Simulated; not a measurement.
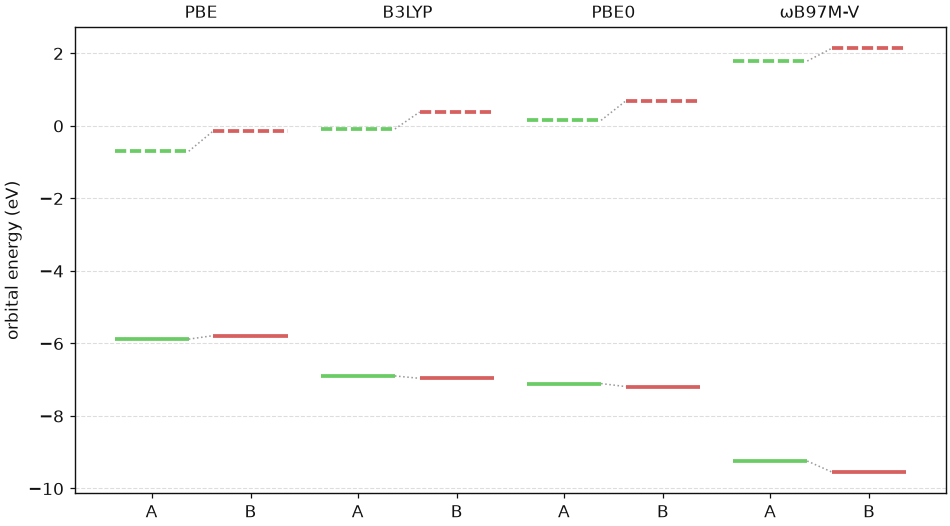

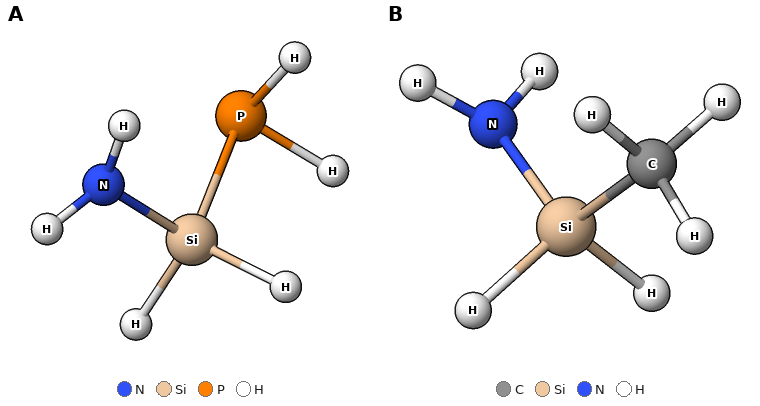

One change: A, SiPNH₆ (SMILES N[SiH2]P), becomes B, CH₇NSi (SMILES C[SiH2]N). PH₂ on Si is replaced by CH₃. HOMO (solid) and LUMO (dashed) computed in def2-TZVPP at PBE0-D4/def2-TZVP geometries, both minima by their frequencies, gas phase. Empty levels above zero depend strongly on the basis.

**What does the change do to HOMO and LUMO?**

PBE: the HOMO rises by 0.10 eV, the LUMO rises by 0.57 eV, and the separation goes from 5.18 to 5.65 eV. B3LYP: the HOMO falls by 0.07 eV, the LUMO rises by 0.47 eV, and the separation goes from 6.81 to 7.34 eV. PBE0: the HOMO falls by 0.08 eV, the LUMO rises by 0.54 eV, and the separation goes from 7.26 to 7.88 eV. ωB97M-V: the HOMO falls by 0.31 eV, the LUMO rises by 0.35 eV, and the separation goes from 11.03 to 11.69 eV.

**Do the functionals agree on the effect?**

Not on every direction; the HOMO shift lies between −0.31 and 0.10 eV and the LUMO shift between 0.35 and 0.57 eV, while the separations themselves differ by up to 6.0 eV between functionals.
